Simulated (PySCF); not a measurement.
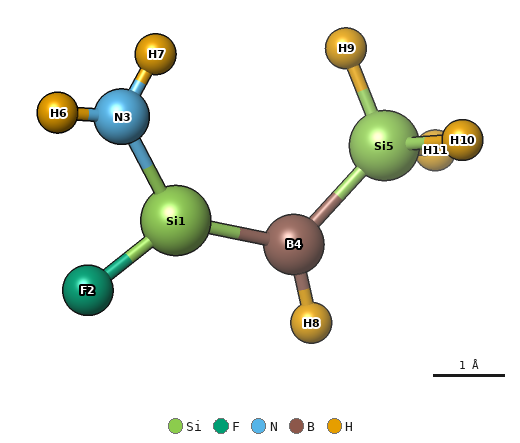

**Figure 1.** The input geometry (ball-and-stick view, seen at a tilt; atoms are numbered from 1 in the order of the input). Bond lengths as drawn: B–H 1.17 Å, B–Si 1.88 to 1.93 Å, F–Si 1.63 Å, H–N 0.99 to 1.01 Å, H–Si 1.46 to 1.50 Å and N–Si 1.75 Å.

**Geometry relaxation, with input and output: BSi2NH6F**

System: BSi2NH6F, multiplicity 2, SMILES N[Si](F)B[SiH3].
Method: PBE0-D3(BJ)/def2-SVP geometry optimisation, gas phase (PySCF 2.14.0).

### The input
```
{"job": {"xc": "PBE0", "basis": "def2-SVP", "d3": "d3bj", "grid": 2, "kind": "geom", "shake": 0.01}, "charge": 0, "multiplicity": 2}
Si    -1.068340    -0.939179     0.132376
F     -2.177811    -2.131301     0.275737
N     -2.218903     0.378742     0.081029
B      0.805551    -0.987411     0.022447
Si     1.865150     0.617911    -0.159121
H     -3.202529     0.277383     0.137518
H     -1.900789     1.334376    -0.011699
H      1.315295    -2.037895     0.085793
H      1.113620     1.827461    -0.580288
H      2.509970     1.086709     1.112081
H      2.991473     0.544704    -1.085573
```

The first line tells a small driver script what to run in PySCF; the rest is the geometry in Å.

Machine: 1 CPU thread, shared host.

Run as:
```bash
OMP_NUM_THREADS=1 python <driver script> task.json out
```

### The program's output
```
step   0  E = -761.30099922  max force = 0.055055
step   1  E = -761.30931907  max force = 0.010376
step   2  E = -761.31021092  max force = 0.003278
step   3  E = -761.31031764  max force = 0.002586
step   4  E = -761.31039265  max force = 0.000827
step   5  E = -761.31043019  max force = 0.000667
step   6  E = -761.31048521  max force = 0.001260
step   7  E = -761.31052963  max force = 0.001536
step   8  E = -761.31057969  max force = 0.001087
step   9  E = -761.31060953  max force = 0.000602
step  10  E = -761.31062127  max force = 0.000404
optimisation converged
```

### Trajectory as extended XYZ (Å, eV, eV/Å), 11 frames, from step=0 to step=10
```
11
Properties=species:S:1:pos:R:3:forces:R:3 step=0 energy=-20716.05537
Si   -1.0683   -0.9392    0.1324   -2.3022   0.9681  -0.0055
F    -2.1778   -2.1313    0.2757    0.7032  -0.1654   0.0009
N    -2.2189    0.3787    0.0810    2.8310  -0.6158  -0.0818
B     0.8055   -0.9874    0.0225   -0.7930   0.0190   0.0160
Si    1.8652    0.6179   -0.1591    0.2578   1.0793   0.4662
H    -3.2025    0.2774    0.1375   -1.0669  -0.2859   0.0740
H    -1.9008    1.3344   -0.0117   -0.0718   0.1460  -0.0130
H     1.3153   -2.0379    0.0858    0.3314  -0.9284   0.0783
H     1.1136    1.8275   -0.5803   -0.3539   0.2185  -0.1594
H     2.5100    1.0867    1.1121   -0.0364  -0.1687   0.2056
H     2.9915    0.5447   -1.0856    0.5006  -0.2667  -0.5813
11
Properties=species:S:1:pos:R:3:forces:R:3 step=1 energy=-20716.28176
Si   -1.1041   -0.9559    0.1366   -0.2575   0.3646  -0.0568
F    -2.1137   -2.2137    0.2816    0.0011   0.0839   0.0072
N    -2.1118    0.4134    0.0725    0.3404  -0.5336   0.0417
B     0.7685   -1.0137    0.0284   -0.2173  -0.1796   0.0017
Si    1.8057    0.6439   -0.1531    0.1844   0.5293   0.2191
H    -3.1190    0.3522    0.1260   -0.1417   0.0666   0.0005
H    -1.7474    1.3528   -0.0218    0.0108   0.0615  -0.0148
H     1.2895   -2.0880    0.0929    0.1002  -0.2531   0.0321
H     0.9977    1.8327   -0.5800   -0.1563   0.0438  -0.0692
H     2.4308    1.0921    1.1384   -0.0165  -0.0840   0.0688
H     2.9366    0.5560   -1.1113    0.1523  -0.0995  -0.2304
11
Properties=species:S:1:pos:R:3:forces:R:3 step=2 energy=-20716.30603
Si   -1.0857   -0.9592    0.1355   -0.1065  -0.0741  -0.0188
F    -2.1367   -2.1792    0.2923   -0.0036  -0.0573   0.0164
N    -2.0658    0.4109    0.0648    0.0645   0.0997   0.0002
B     0.7877   -1.0583    0.0316   -0.0351  -0.0450  -0.0110
Si    1.7764    0.6570   -0.1431    0.1621   0.1686   0.0547
H    -3.0777    0.3965    0.1172    0.0106  -0.0390   0.0028
H    -1.6745    1.3398   -0.0403    0.0009   0.0321  -0.0132
H     1.3175   -2.1401    0.0948   -0.0052   0.0107   0.0150
H     0.8981    1.8092   -0.5600   -0.0360  -0.0430  -0.0043
H     2.3964    1.0978    1.1553   -0.0185  -0.0384  -0.0155
H     2.8971    0.5972   -1.1379   -0.0332  -0.0144  -0.0263
11
Properties=species:S:1:pos:R:3:forces:R:3 step=3 energy=-20716.30893
Si   -1.0898   -0.9661    0.1372    0.1330  -0.1174  -0.0175
F    -2.1362   -2.1890    0.3094   -0.0455   0.0673   0.0006
N    -2.0370    0.4243    0.0555   -0.1127   0.0311   0.0120
B     0.7853   -1.0714    0.0337    0.0236   0.0102  -0.0084
Si    1.7650    0.6618   -0.1355    0.0450  -0.0236  -0.0065
H    -3.0491    0.4169    0.1105    0.0116   0.0289  -0.0021
H    -1.6337    1.3474   -0.0635   -0.0053  -0.0311  -0.0051
H     1.3178   -2.1536    0.0947   -0.0109   0.0476   0.0122
H     0.8525    1.7948   -0.5344    0.0098  -0.0188   0.0119
H     2.3937    1.0902    1.1608    0.0007  -0.0067  -0.0211
H     2.8643    0.6163   -1.1581   -0.0494   0.0125   0.0239
11
Properties=species:S:1:pos:R:3:forces:R:3 step=4 energy=-20716.31098
Si   -1.0886   -0.9659    0.1389    0.0305  -0.0299  -0.0170
F    -2.1469   -2.1773    0.3196   -0.0032   0.0135   0.0022
N    -2.0441    0.4212    0.0511   -0.0133   0.0260   0.0036
B     0.7877   -1.0691    0.0351    0.0069   0.0239  -0.0052
Si    1.7742    0.6612   -0.1327   -0.0283  -0.0425  -0.0064
H    -3.0558    0.4140    0.1082    0.0069   0.0032   0.0006
H    -1.6434    1.3438   -0.0781   -0.0021  -0.0139  -0.0030
H     1.3194   -2.1502    0.0950   -0.0014   0.0114   0.0153
H     0.8563    1.7941   -0.5150    0.0089   0.0054   0.0100
H     2.4172    1.0795    1.1583    0.0123  -0.0027  -0.0055
H     2.8567    0.6203   -1.1700   -0.0171   0.0059   0.0053
11
Properties=species:S:1:pos:R:3:forces:R:3 step=5 energy=-20716.31200
Si   -1.0865   -0.9661    0.1414   -0.0316   0.0121  -0.0146
F    -2.1542   -2.1674    0.3327    0.0085  -0.0059   0.0018
N    -2.0380    0.4245    0.0437    0.0227  -0.0016   0.0012
B     0.7889   -1.0736    0.0387   -0.0023   0.0156  -0.0041
Si    1.7706    0.6575   -0.1298   -0.0343  -0.0330   0.0028
H    -3.0495    0.4231    0.1026   -0.0006  -0.0067   0.0024
H    -1.6336    1.3432   -0.0977    0.0055   0.0054  -0.0016
H     1.3212   -2.1535    0.0986    0.0058  -0.0030   0.0169
H     0.8454    1.7922   -0.4861    0.0045   0.0129   0.0080
H     2.4363    1.0641    1.1527    0.0151  -0.0004   0.0010
H     2.8322    0.6274   -1.1866    0.0067   0.0046  -0.0137
11
Properties=species:S:1:pos:R:3:forces:R:3 step=6 energy=-20716.31349
Si   -1.0898   -0.9645    0.1470   -0.0632   0.0648  -0.0096
F    -2.1710   -2.1495    0.3599    0.0213  -0.0275  -0.0015
N    -2.0303    0.4325    0.0270    0.0388  -0.0283  -0.0042
B     0.7849   -1.0785    0.0496   -0.0140  -0.0115  -0.0029
Si    1.7687    0.6482   -0.1246   -0.0351  -0.0020   0.0101
H    -3.0413    0.4405    0.0881   -0.0089  -0.0055   0.0032
H    -1.6181    1.3433   -0.1387    0.0082   0.0210   0.0047
H     1.3172   -2.1572    0.1133    0.0136  -0.0213   0.0187
H     0.8380    1.7965   -0.4168    0.0010   0.0140   0.0055
H     2.4945    1.0236    1.1341    0.0143  -0.0026   0.0041
H     2.7799    0.6365   -1.2287    0.0240  -0.0010  -0.0278
11
Properties=species:S:1:pos:R:3:forces:R:3 step=7 energy=-20716.31470
Si   -1.0965   -0.9603    0.1509   -0.0543   0.0790  -0.0042
F    -2.1853   -2.1357    0.3754    0.0171  -0.0280  -0.0046
N    -2.0250    0.4430    0.0122    0.0289  -0.0375  -0.0078
B     0.7778   -1.0826    0.0645   -0.0174  -0.0311  -0.0036
Si    1.7679    0.6376   -0.1213   -0.0089   0.0235   0.0083
H    -3.0361    0.4613    0.0712   -0.0082  -0.0055   0.0030
H    -1.6037    1.3471   -0.1663    0.0082   0.0225   0.0099
H     1.3093   -2.1614    0.1371    0.0089  -0.0191   0.0174
H     0.8404    1.8027   -0.3517   -0.0031   0.0058   0.0033
H     2.5554    0.9820    1.1088    0.0092  -0.0050   0.0034
H     2.7286    0.6379   -1.2706    0.0196  -0.0046  -0.0251
11
Properties=species:S:1:pos:R:3:forces:R:3 step=8 energy=-20716.31606
Si   -1.1089   -0.9499    0.1531   -0.0081   0.0559   0.0045
F    -2.2038   -2.1192    0.3777    0.0041  -0.0181  -0.0062
N    -2.0245    0.4589   -0.0037    0.0039  -0.0214  -0.0114
B     0.7654   -1.0847    0.0891   -0.0084  -0.0377  -0.0051
Si    1.7733    0.6222   -0.1193    0.0211   0.0365  -0.0009
H    -3.0360    0.4851    0.0465   -0.0037   0.0027   0.0006
H    -1.5935    1.3588   -0.1820   -0.0013   0.0115   0.0141
H     1.2921   -2.1651    0.1804   -0.0041  -0.0089   0.0122
H     0.8610    1.8117   -0.2756   -0.0070  -0.0060   0.0009
H     2.6403    0.9258    1.0676    0.0002  -0.0067  -0.0001
H     2.6673    0.6278   -1.3236    0.0034  -0.0076  -0.0086
11
Properties=species:S:1:pos:R:3:forces:R:3 step=9 energy=-20716.31688
Si   -1.1188   -0.9371    0.1524    0.0203   0.0147   0.0114
F    -2.2183   -2.1050    0.3622   -0.0067  -0.0017  -0.0048
N    -2.0257    0.4756   -0.0125   -0.0108  -0.0026  -0.0100
B     0.7550   -1.0868    0.1120    0.0063  -0.0194  -0.0068
Si    1.7812    0.6075   -0.1200    0.0310   0.0214  -0.0094
H    -3.0377    0.5053    0.0250    0.0014   0.0058  -0.0012
H    -1.5884    1.3761   -0.1734   -0.0063   0.0005   0.0114
H     1.2735   -2.1699    0.2239   -0.0158   0.0012   0.0050
H     0.8839    1.8139   -0.2280   -0.0060  -0.0107  -0.0007
H     2.7042    0.8826    1.0309   -0.0051  -0.0035  -0.0021
H     2.6239    0.6093   -1.3624   -0.0083  -0.0057   0.0072
11
Properties=species:S:1:pos:R:3:forces:R:3 step=10 energy=-20716.31720
Si   -1.1241   -0.9261    0.1511    0.0208  -0.0115   0.0116
F    -2.2275   -2.0938    0.3429   -0.0081   0.0051  -0.0011
N    -2.0279    0.4883   -0.0134   -0.0106   0.0083  -0.0048
B     0.7490   -1.0879    0.1252    0.0163   0.0025  -0.0070
Si    1.7898    0.5964   -0.1227    0.0159   0.0011  -0.0082
H    -3.0404    0.5169    0.0134    0.0024   0.0068  -0.0019
H    -1.5896    1.3919   -0.1532   -0.0057  -0.0034   0.0047
H     1.2573   -2.1743    0.2514   -0.0166   0.0016  -0.0002
H     0.9010    1.8102   -0.2157   -0.0019  -0.0072  -0.0014
H     2.7357    0.8612    1.0117   -0.0044  -0.0003  -0.0019
H     2.6096    0.5888   -1.3805   -0.0082  -0.0030   0.0102
```

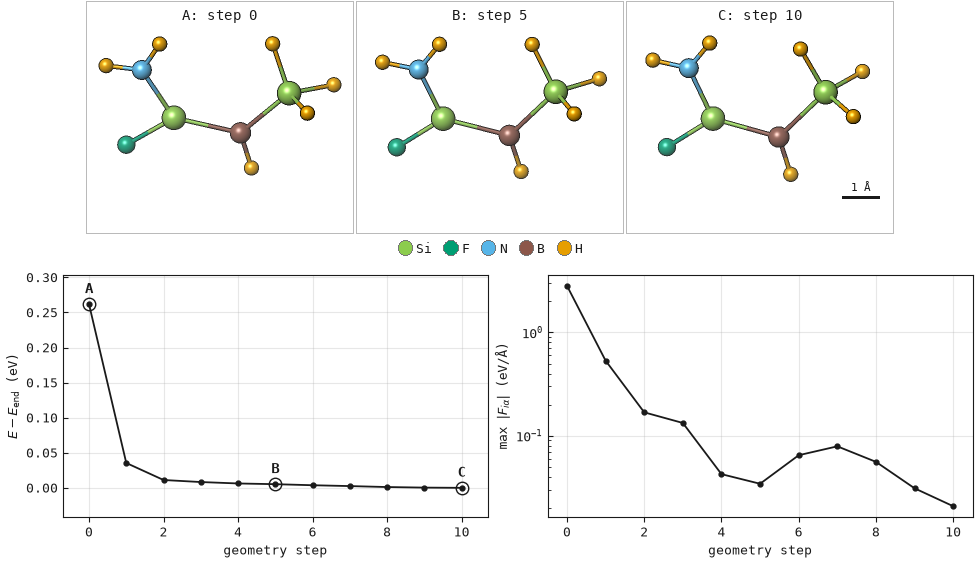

**Figure 2.** Frames of the relaxation (ball-and-stick view, seen at a tilt) above the curves, on which the letters mark them (steps are counted from 0).

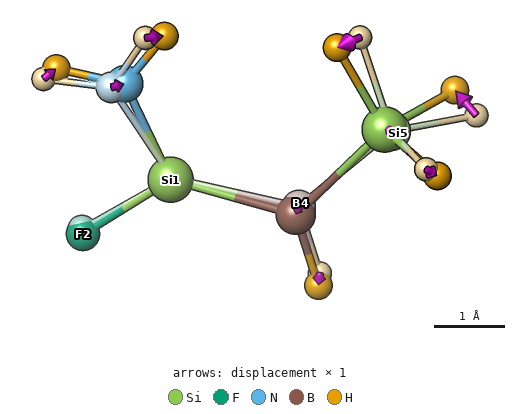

**Figure 3.** Start (faint) and end (solid) with the displacements as pink arrows, at true length (ball-and-stick view, seen at a tilt). The two geometries are laid on each other by the best rigid fit. The energy falls by 0.262 eV in 10 geometry steps. The largest force component goes from 2.8 to 0.021 eV/Å. The atom that moves furthest after the best rigid fit is H11 (0.50 Å). Largest moves by element: H 0.50 Å, N 0.21 Å, B 0.13 Å, Si 0.12 Å, F 0.07 Å. Distances before and after: Si1–N3 1.750 → 1.687 Å, B4–Si5 1.932 → 1.995 Å, Si5–H11 1.460 → 1.501 Å, B4–H8 1.169 → 1.206 Å. Among the angles that change: F2–Si1–N3 96.1° → 104.6°, Si1–B4–Si5 122.1° → 116.7°, N3–Si1–B4 132.3° → 127.2°. (Atoms are counted from 1 in the order of the input.)

### Results in brief

```json
{"quantity": "outcome", "value": "converged"}
{"quantity": "total energy", "value": "−761.310621 hartree"}
{"quantity": "⟨S²⟩", "value": "0.753"}
{"quantity": "dipole moment", "value": "3.58 D"}
{"quantity": "point group", "value": "C1"}
{"quantity": "wall time", "value": "95 s"}
{"quantity": "peak memory", "value": "0.55 GiB"}
```

Hardware: one thread of Arm Neoverse V2. The machine was shared with other jobs.
